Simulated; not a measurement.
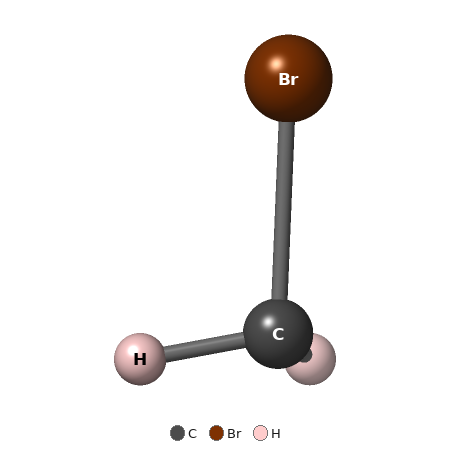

The species has charge −1 and is a spin singlet. Geometry: atoms displaced at random (about 0.015 Å) from a stationary point of GFN2-xTB. Properties computed with RHF-CCSD(T), frozen core/def2-TZVPPD.

### Give the T1 diagnostic at this level.

0.011.

Timing: the CCSD(T)/def2-TZVPPD run behind this (4 atoms in its input) took 32 s of wall time on 4 threads (processor not recorded). The program was a development build.
